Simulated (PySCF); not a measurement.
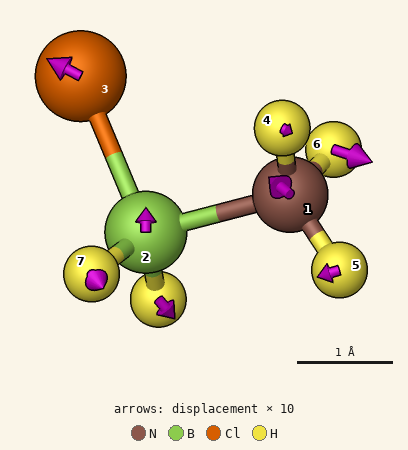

This is a relaxation of BNH5Cl. The starting structure is drawn; purple arrows show the displacements, magnified 10 times. The two geometries are superimposed by the best rigid fit.

A ball-and-stick model, seen at a tilt.

The start comes from GFN2-xTB. Its atoms were then displaced at random by about 0.01 Å.

All numbers below come from PBE0-D3(BJ)/def2-SVP geometry optimisation, gas phase in PySCF 2.14.0, density-fitted response routines. 

Question: What did the optimiser do to the structure, and how much energy did it gain?

Answer: After 9 geometry steps the energy has fallen by 8.45 kJ/mol. The atom that moves furthest after the best rigid fit is an H atom (0.049 Å). By element the largest moves are H 0.049 Å, N 0.042 Å, Cl 0.042 Å, B 0.028 Å. Some distances before and after: B–H 1.182 → 1.217 Å, B–N 1.656 → 1.624 Å, H–N 0.993 → 1.022 Å, H–N 1.045 → 1.022 Å. Among the angles between lasting bonds that change: B–N–H 105.3° → 110.2°, H–N–H 112.5° → 108.7°, H–N–H 111.3° → 108.7°. The run took 13 s on 1 thread of Arm Neoverse V1 (shared host).
